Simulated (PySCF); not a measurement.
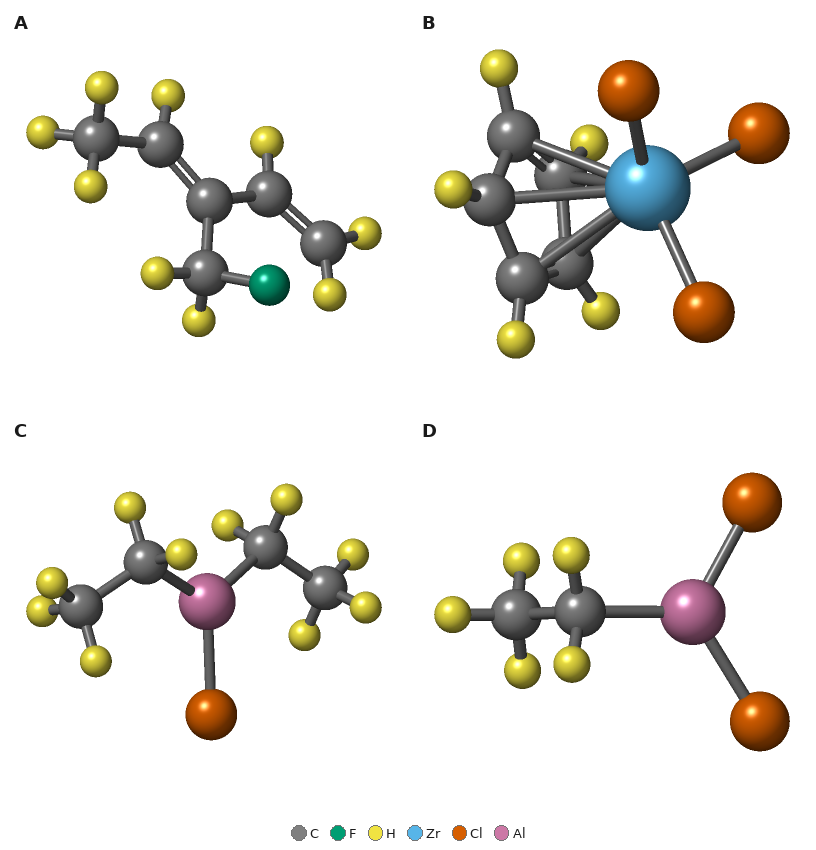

The picture comes from a calculation with PySCF.

Which panel belongs to which SMILES?
(1) [Cl][Zr+]1234([Cl])([Cl])<-[cH]5[cH]->1[cH]->2[cH-]->3[cH]->45
(2) C[CH2][Al]([Cl])[CH2]C
(3) C[CH2][Al]([Cl])[Cl]
(4) C=C/C(=C/C)CF

A is (4), B is (1), C is (2), D is (3).

Timing: 4 timed runs behind this (inputs of 10 to 16 atoms) needed 32 s to 3.6 min of wall time each, on one thread of Arm Neoverse V2. The hosts were shared with other jobs.
